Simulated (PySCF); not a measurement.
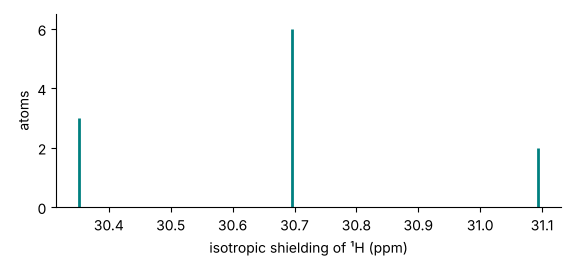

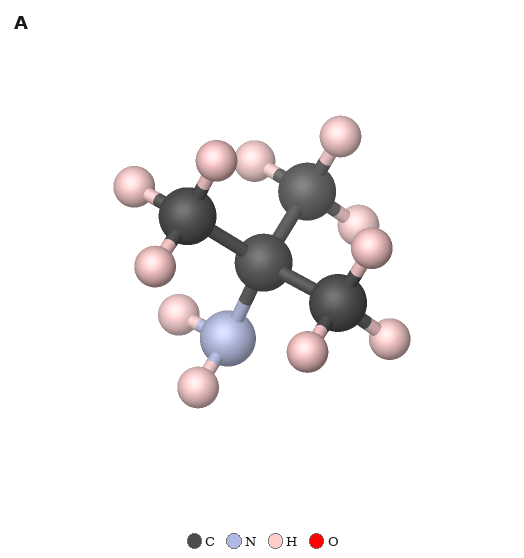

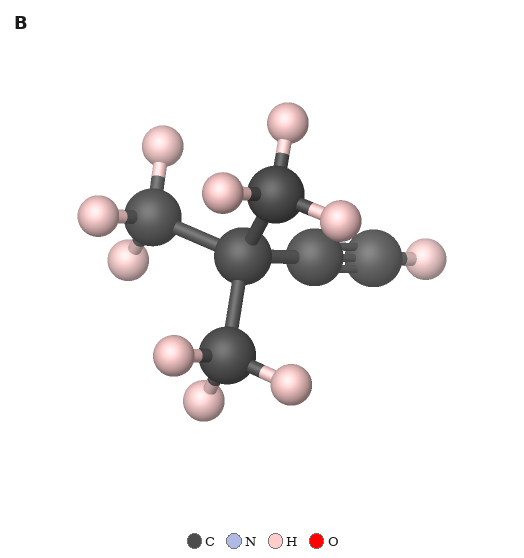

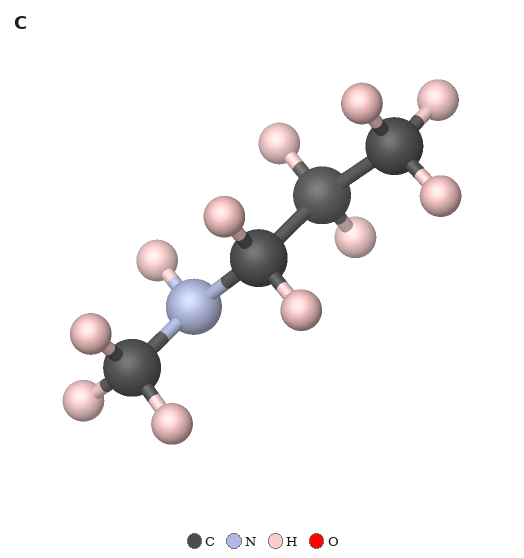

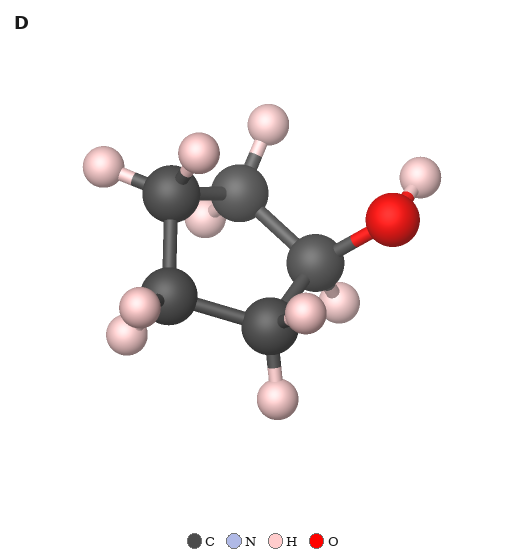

The sticks are computed shieldings of one of the molecules, for one fixed geometry (GFN2-xTB) with near-equal lines merged to their mean. Low shielding means a high chemical shift. Method: GIAO PBE0/pcSseg-1 NMR shielding, non-relativistic, gas phase (PySCF 2.14.0).

Question: Match the spectrum to a structure.

Answer: A, `CC(C)(C)N`. Its 11 H atoms give lines at 30.35 (3 atoms), 30.70 (6 atoms), 31.09 (2 atoms) ppm.

Timing: 4 timed runs behind this (PBE0/pcSseg-1 NMR shielding; inputs of 16 atoms) needed 9.5 to 18 s of wall time each, on one thread of Intel Xeon at 2.3 GHz (where recorded). Some hosts were shared, so the times are rough.
